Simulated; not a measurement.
# States layer by layer in 12 layers of NaCl(110)

The density of states of 12 layers of NaCl(110), projected onto the atoms of each layer (PBE, 8 × 6 k-points in the plane). Symbols along the top name the layers, the dashed line is the valence edge. The brightest or darkest 1 % of values share one colour.

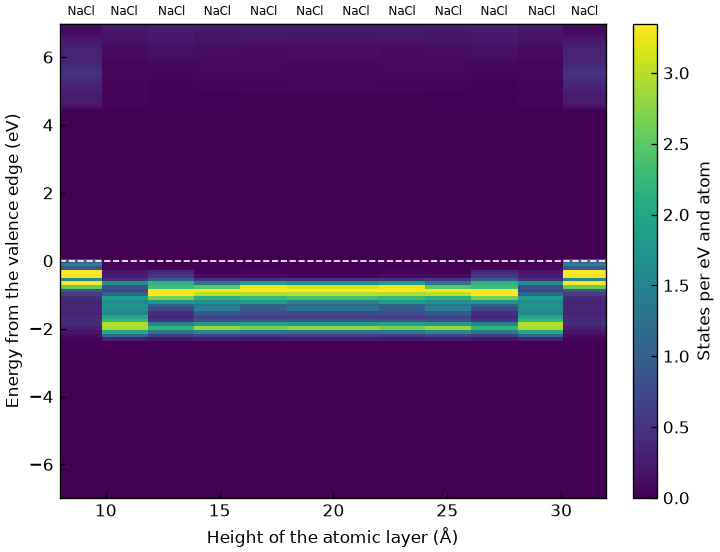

On this mesh of k-points the gap is 4.35 eV, and no layer has states in it.

Unless a measurement is named, the values are calculated.

Measured cost: 67 s on 4 threads of Intel Xeon Platinum 8259CL at 2.50GHz (Skylake/Cascade Lake), shared host (SCF and DOS, PBE, NaCl, 24 atoms, k-mesh 8×6×1, cutoff 420 eV).
